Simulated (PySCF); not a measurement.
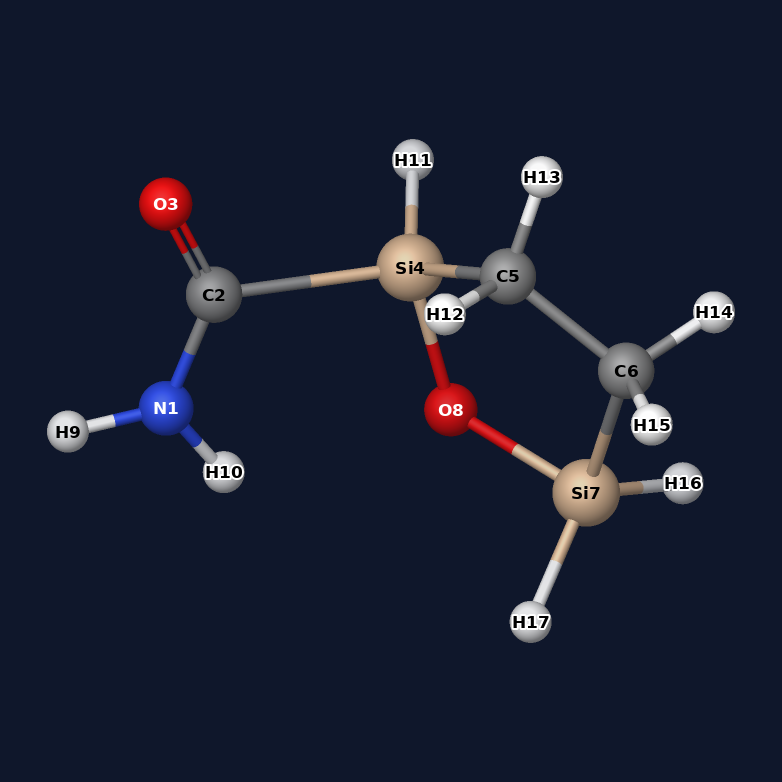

The species has charge +1 and is a spin doublet. The geometry was computed by an optimisation with GFN2-xTB. No frequency run is at hand to confirm it as a minimum. Level of theory: UKS B3LYP, pcH-1 on C H N O Si, non-relativistic (PySCF 2.14.0). Fermi-contact and spin-dipolar terms alone, no spin-orbit part.

> Which nucleus has the largest dipolar (anisotropic) hyperfine coupling?

17O at O3: principal values −169.9, 80.5, 89.4 MHz.

List the isotropic and dipolar parts for the nuclei with the largest dipolar parts, one of each equivalent set.

```
atom  isotope  a_iso (MHz)  dipolar part (MHz)
  O3      17O        −35.6  −169.9, 80.5, 89.4
 Si4     29Si         23.8   −46.7, 22.5, 24.2
  C2      13C         60.8  −22.1, −12.7, 34.9
  O8      17O         −9.0    −20.0, 9.8, 10.2
 H10       1H         −6.9     −7.1, −2.0, 9.1
  C5      13C          6.2     −4.6, −4.2, 8.8
  N1      14N         38.5     −5.3, −3.0, 8.3
  H9       1H         41.6      −6.6, 0.1, 6.5
```

The geometry is semi-empirical. Around Si such bond lengths and angles can be off by a tenth of an ångström or more and by several degrees, and values that hang on the shape move with them.

The PySCF run behind this (17 atoms in its input) took 2.7 min on one thread of Arm Neoverse V2, with a peak memory of 1.1 GiB. The host was shared with other jobs.
